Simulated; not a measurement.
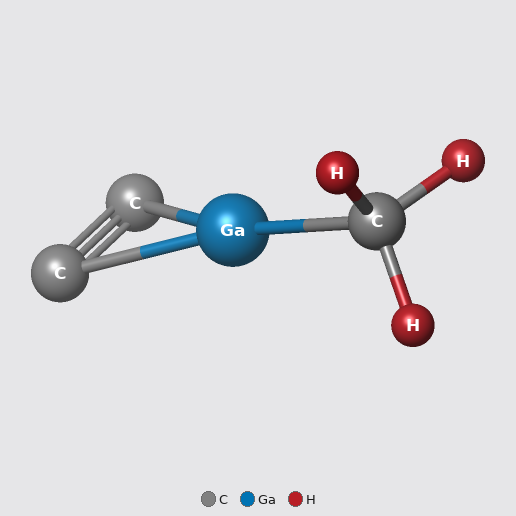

The computed structure is the end point of a PBE0-D4/def2-TZVP optimisation. No frequency run is at hand to confirm it as a minimum. Properties computed with RKS PBE0-D4/def2-TZVPP.

### Estimate the dispersion correction.

−10.7 kJ/mol.

### Give the HOMO energy (Kohn–Sham orbital) at this level.

−6.84 eV.

### Give the HOMO–LUMO gap at this level.

5.09 eV.

Run time: a run of the PBE0-D4/def2-TZVPP calculation behind this (7 atoms in its input) took 4.3 s of wall time on 2 threads of Intel Xeon Platinum 8259CL. The host was shared with other jobs. The program was a development build.
